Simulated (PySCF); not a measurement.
BSi₂H₇Se: NMR shielding calculation

BSi₂H₇Se, computed with GIAO PBE0/cc-pVDZ NMR shielding, non-relativistic, gas phase (PySCF 2.14.0).

The geometry comes from this level: PBE0-D3(BJ)/def2-SVP. Figures and captions count atoms from 1; the log counts them from 0 in places.

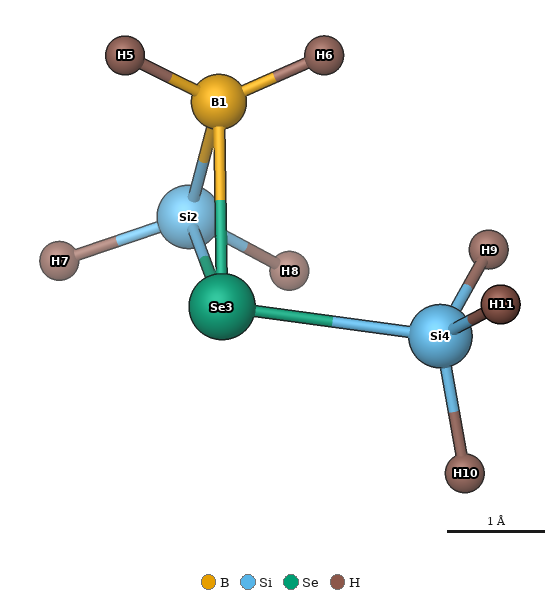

Fig. 1: The input geometry (ball-and-stick view, seen at a tilt; atoms are numbered from 1 in the order of the input).

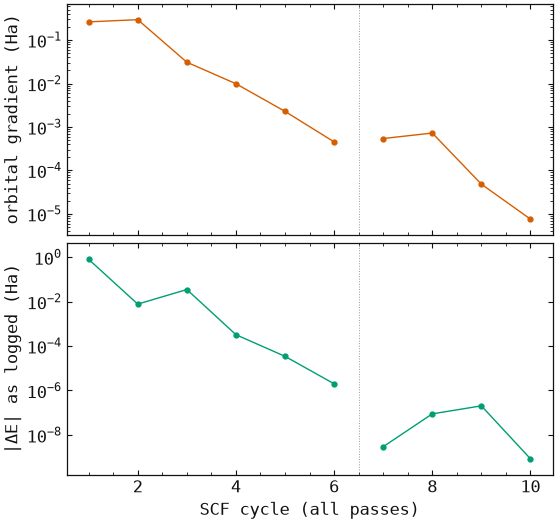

Fig. 2: Convergence of the self-consistent field: orbital gradient and size of the energy change against the SCF cycle. The dotted line marks the change from a coarse to the final integration grid. The first 6 cycles use a coarse grid, the final grid takes over at cycle 7, and the field converges after 10 cycles in all.

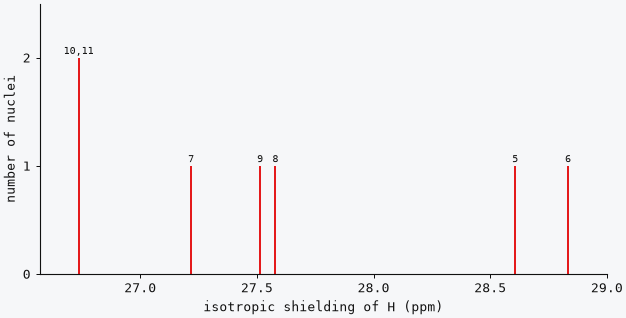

Fig. 3: Isotropic shieldings of the hydrogen nuclei in this fixed geometry, labelled by atom number; shielding grows to the right, so chemical shift grows to the left. The least shielded is H10 (26.7 ppm), the most shielded H6 (28.8 ppm).

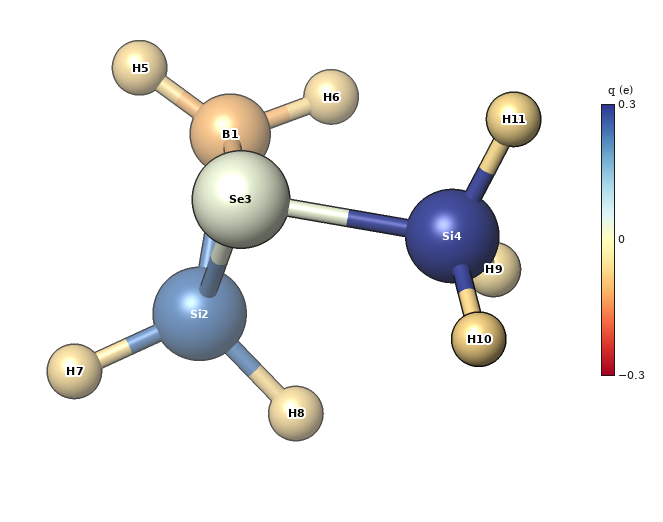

Fig. 4: Hirshfeld charges, as the colour of each atom (ball-and-stick view, seen at a tilt; atoms are numbered from 1 in the order of the input). By element: B −0.11, Si +0.24 to +0.29, Se +0.03 and H −0.07 to −0.06 e.

These pictures come from the run below.

### Input file
```
{"job": {"kind": "nmr", "xc": "PBE0", "basis": "cc-pVDZ", "pop": true}, "charge": 0, "multiplicity": 1}
B     -1.499060     0.697568    -0.437285
Si    -1.270803    -0.969434     0.572863
Se     0.174202     0.880207     1.022007
Si     1.848524     0.226356    -0.420746
H     -2.354851     1.455842    -0.046968
H     -1.061230     0.777157    -1.560864
H     -1.970585    -1.282674     1.852306
H     -0.412897    -2.124543     0.174537
H      1.280466    -0.704725    -1.434221
H      2.922978    -0.441397     0.367952
H      2.378296     1.459587    -1.067348
```

The first line tells a small driver script what to run in PySCF; the rest is the geometry in Å.

Command:
```bash
OMP_NUM_THREADS=1 python <driver script> task.json out
```

### Log
```
coarse grid: 42640 points
cycle   1  E = -3008.9765112308  dE = -7.945e-01  |g| = 2.628e-01  |ddm| = 5.671e+00
cycle   2  E = -3008.9688149922  dE =  7.696e-03  |g| = 2.952e-01  |ddm| = 1.460e+00
cycle   3  E = -3009.0036630071  dE = -3.485e-02  |g| = 3.095e-02  |ddm| = 7.436e-01
cycle   4  E = -3009.0039865796  dE = -3.236e-04  |g| = 9.900e-03  |ddm| = 8.297e-02
cycle   5  E = -3009.0040209152  dE = -3.434e-05  |g| = 2.287e-03  |ddm| = 3.210e-02
cycle   6  E = -3009.0040229098  dE = -1.995e-06  |g| = 4.537e-04  |ddm| = 6.694e-03
final grid: 85744 points
cycle   7  E = -3009.0039726563  dE = -2.941e-09  |g| = 5.429e-04  |ddm| = 3.332e-03
cycle   8  E = -3009.0039725677  dE =  8.862e-08  |g| = 7.255e-04  |ddm| = 2.991e-03
cycle   9  E = -3009.0039727709  dE = -2.031e-07  |g| = 4.832e-05  |ddm| = 1.768e-03
cycle  10  E = -3009.0039727717  dE = -8.422e-10  |g| = 7.582e-06  |ddm| = 1.202e-04
converged SCF energy = -3009.0039727717

GIAO shielding tensors (ppm)
atom      isotropic    diamagn.    paramagn.     s11        s22        s33       span
  0 B      133.534     196.190     -62.657    111.393    128.640    160.568     49.175
  1 Si     448.717     882.542    -433.825    416.459    461.854    467.838     51.379
  2 Se    2706.913    2998.470    -291.556   2410.389   2452.633   3257.719    847.330
  3 Si     445.254     881.278    -436.025    392.817    435.268    507.676    114.858
  4 H       28.607      29.461      -0.854     24.393     25.957     35.471     11.078
  5 H       28.834      30.444      -1.611     24.886     26.967     34.648      9.762
  6 H       27.218      29.172      -1.954     22.420     24.412     34.823     12.403
  7 H       27.579      30.260      -2.681     22.507     26.435     33.796     11.289
  8 H       27.514      30.211      -2.698     23.118     26.250     33.173     10.055
  9 H       26.724      28.724      -1.999     22.307     23.788     34.078     11.771
 10 H       26.747      28.627      -1.880     22.351     23.922     33.969     11.617
```

### Key numbers

- outcome: converged
- total energy: −3009.003973 hartree
- HOMO: −7.27 eV
- LUMO: −0.95 eV
- dipole moment: 1.95 D
- isotropic shielding, B: 133.5 ppm
- isotropic shielding, Si: 445.3 to 448.7 ppm
- isotropic shielding, Se: 2706.9 ppm
- isotropic shielding, H: 26.7 to 28.8 ppm
- hardware: 1 CPU thread, shared host
- wall time: 10 s
- peak memory: 0.62 GiB

### Remarks

Spin–orbit coupling is left out, which matters for the heavy atoms.

Hardware: one thread of Arm Neoverse V1. The machine was shared with other jobs.
